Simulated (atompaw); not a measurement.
## Pseudopotential generation for H

Hydrogen (H, Z = 1), core none, reference valence 1s1, valence charge 1. Computed at this level: PAW (atompaw) potential, PBE, scalar-relativistic, made with atompaw 4.2.0.5.

Input:
```
H 1
GGA-PBE scalarrelativistic loggrid 1500 logderivrange -2 5 176
1 0 0 0 0 0
1 0 1
0 0 0
v
1
1.35 1.25 1.20 1.00
y
4.45
n
y
0.2
n
custom polynom2 7 10 vanderbiltortho gaussian
bessel
1.35
1.08
1.35
```

The lines that ask for output files, and the closing END, are left off the end of the input.

Hardware: 1 CPU thread, shared host.

Run as:
```bash
atompaw < H.input > H.log
```

Log:
```
 Completed calculations for H (AE)

 Exchange-correlation type: GGA, Perdew-Burke-Ernzerhof

 Radial integration grid is logarithmic
 r0 =   6.3033849E-03 h =   6.3033849E-03   n =      1500 rmax =   8.0000000E+01

 Scalar relativistic calculation

 AEatom converged in  19 iterations
   nz     =   1.00
   delta  =       3.489477970278E-18

 All Electron Orbital energies:
  n  l      occupancy      energy
  1  0      1.0000000E+00 -4.7720390E-01

 Total energy
   Total                    :       -0.91786924245381

 ---
 Completed calculations for H (SC)

 Exchange-correlation type: GGA, Perdew-Burke-Ernzerhof

 Radial integration grid is logarithmic
 r0 =   6.3033849E-03 h =   6.3033849E-03   n =      1500 rmax =   8.0000000E+01

 Scalar relativistic calculation

 SCatom converged in   1 iterations
   nz     =   1.00
   delta  =       3.609819067908E-20

 Valence Electron Orbital energies:
  n  l      occupancy      energy
   1  0      1.0000000E+00 -4.7720390E-01

 Total energy
   Total                    :       -0.91786924245381
   Valence                  :       -0.91786924245381

 PAW parameters:
       lmax =            1
         rc =    1.3487155225380127
        irc =          853
   rc_shape =    1.2500015102881010
    rc_vloc =    1.1957738572326919
    rc_core =   0.99495033429180457
   Vloc: truncated form - Vps(r)=A.sin(qr)/r for r<rc
   Projector type: improved polynomial pseudization + Vanderbilt ortho.
   Gaussian compensation charge shape with gausstol =   1.0000E-04

 Number of basis functions     3
 No.   n  nodes  l      Energy         Cp coeff         Occ
  1    1    0    0   -0.4772039E+00 -0.2593133E+02  0.1000000E+01
  2  999    1    0    0.4450000E+01 -0.4327194E+01  0.0000000E+00
  3  999    0    1    0.2000000E+00 -0.2349977E+02  0.0000000E+00

 Eigenvalues of overlap operator (in the basis of projectors):
    1        1.38775775E+00
    2        4.97854875E+00
    3        5.18655749E+01

 Orbital leakage outside PAW augmentation regions
   orb  is_core?  %out_of_sphere
   1 0    F          53.76

 Summary of PAW energies
   Total valence energy     :     -0.91787611707427
   Smooth energy            :      1.21298178120103
   One center               :     -2.13085789827530
   Smooth kinetic           :      0.70211249096659
   Vloc energy              :      0.15942170974957
   Smooth exch-corr         :     -0.44360647108033
   One-center xc            :     -0.05912331792678
```

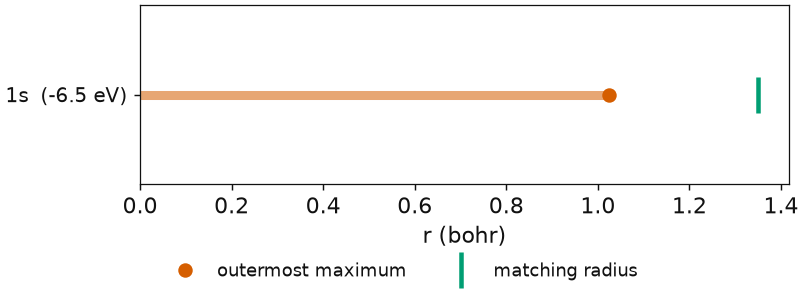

Fig. 1: Outer shells of the all-electron reference atom: each bar runs from the outermost node (or the nucleus) to the outermost maximum of u(r); the tick is the radius chosen for the pseudo-wave. Shells without a tick have no pseudo-wave of their own. Levels, nodes and maxima are from ld1.x, scalar-relativistic.

- Radii against the shells: 1s: 1.35 bohr, outside the maximum.

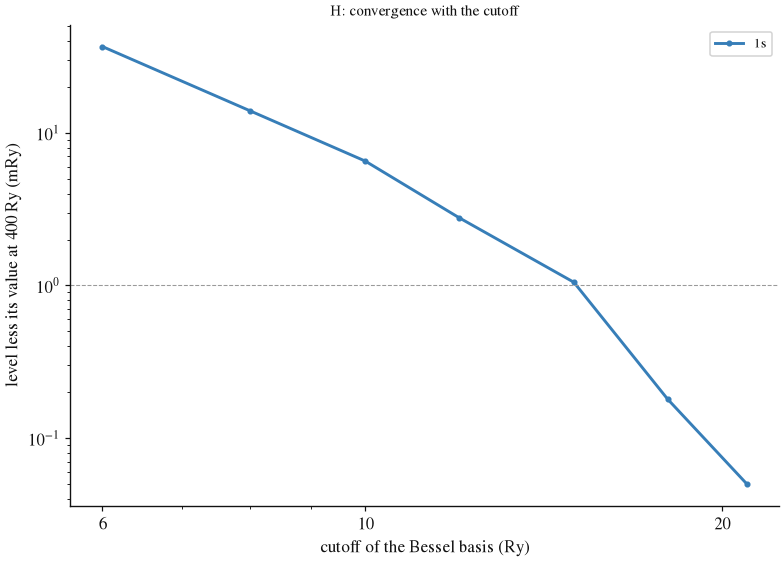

Fig. 2: The pseudo-atom Hamiltonian at the reference potential is diagonalised in spherical Bessel functions (20 bohr box) up to the cutoff. Curves: distance of each valence level from its value at 400 Ry.

- Cutoffs for 10 and 1 mRy in the occupation-weighted sum of levels: 10 Ry and 18 Ry, on the ladder of cutoffs that was run.
- Cutoffs from which each level stays within 1 mRy: 1s: 18 Ry.

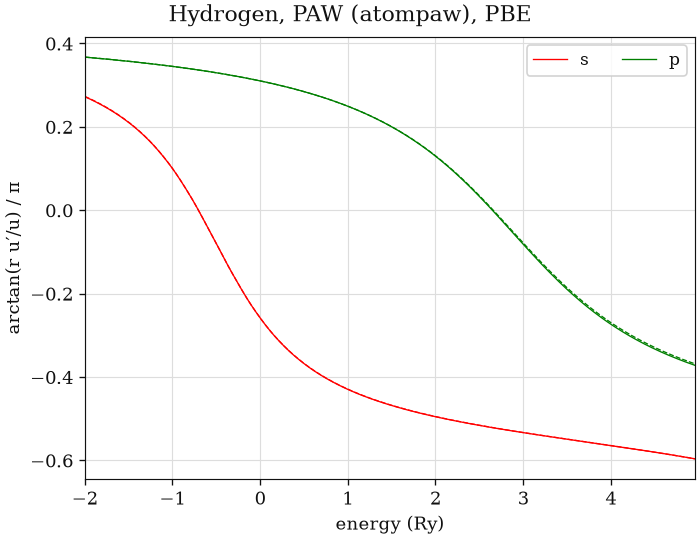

Fig. 3: Unwrapped phase arctan(r u′/u) in units of π against energy, all-electron (solid) and pseudo (dashed); the pseudo phase is matched to the all-electron one at the reference energy. Here u = r R(r).

- Ghost states: the plot shows none: the two phases stay within 0.02 rad of each other in all channels drawn. The separate test gives: no ghost state below the valence levels in the s, p, d, f channels.
- Poles, where the radial function vanishes at the test radius: s: all-electron at 2.1 Ry, pseudo at 2.1 Ry; p: all-electron at no energy in the range, pseudo at no energy in the range.
- Range over which the phases agree within 0.05 rad: s: over the whole range drawn; p: over the whole range drawn.

Key numbers:

- outcome: generated
- cutoffs needed: 10 Ry and 18 Ry (the cutoffs, on a coarse ladder, from which the occupation-weighted sum of valence levels, in a spherical-Bessel basis at the reference potential, stays within 10 and 1 mRy of its value at 400 Ry); ghost states and empty shells don't enter this sum
- ghost test: no ghost state below the valence levels in the s, p, d, f channels (spherical-Bessel basis up to 400 Ry, 20 bohr box)
- lowest eigenvalue of the overlap operator S in a Bessel basis (separate test): 1 (s channel)
- overlap eigenvalues printed by atompaw (projector basis): 1.39, 4.98, 51.9
- share of each valence orbital outside the PAW sphere: 1s 54 %
- range over which the phases arctan(r u′/u) at the test radius agree within 0.05 rad (a looser test near the poles than one of phase shifts): s: over the whole range computed; p: over the whole range computed
- valence energy, all-electron and PAW: −0.9179 and −0.9179 Ry

The atompaw run behind this took 0.26 s of wall time on one thread (processor not recorded).
